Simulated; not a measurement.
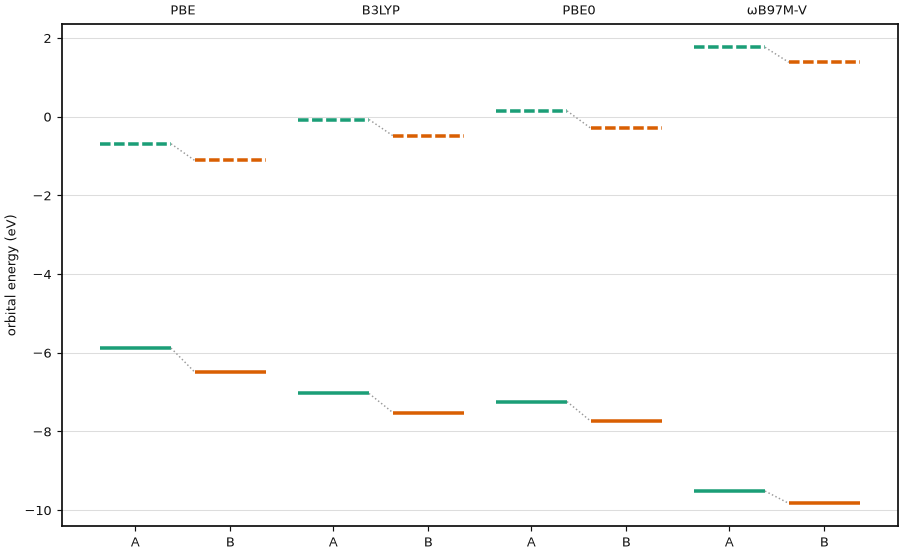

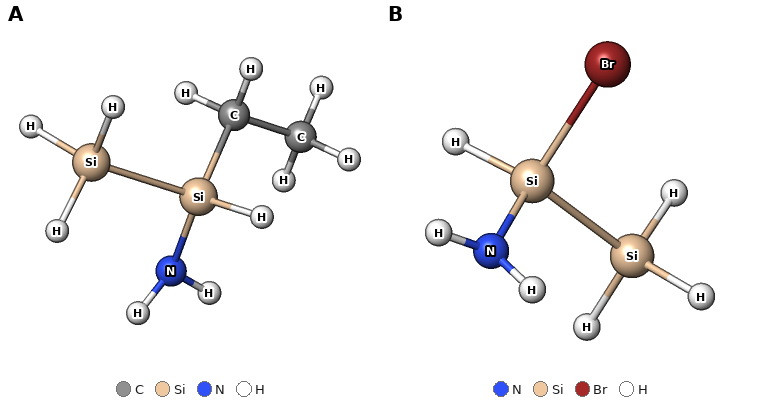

One change: A, C₂H₁₁NSi₂ (SMILES CC[Si@H](N)[SiH3]), becomes B, Si₂NH₆Br (SMILES N[Si@H]([SiH3])Br). C₂H₅ on Si is replaced by Br. HOMO (solid) and LUMO (dashed) computed in def2-TZVPP at PBE0-D4/def2-TZVP geometries, both minima by their frequencies, gas phase. Empty levels above zero depend strongly on the basis.

What does the change do to HOMO and LUMO?

Answer. PBE: the HOMO falls by 0.61 eV, the LUMO falls by 0.42 eV, and the separation goes from 5.19 to 5.38 eV. B3LYP: the HOMO falls by 0.48 eV, the LUMO falls by 0.41 eV, and the separation goes from 6.96 to 7.04 eV. PBE0: the HOMO falls by 0.50 eV, the LUMO falls by 0.44 eV, and the separation goes from 7.39 to 7.45 eV. ωB97M-V: the HOMO falls by 0.31 eV, the LUMO falls by 0.38 eV, and the separation goes from 11.28 to 11.21 eV.

Do the functionals agree on the effect?

Answer. They agree on the direction for both levels; the HOMO shift lies between −0.61 and −0.31 eV and the LUMO shift between −0.44 and −0.38 eV, while the separations themselves differ by up to 6.1 eV between functionals.

Caveats: one conformer of each flexible molecule.
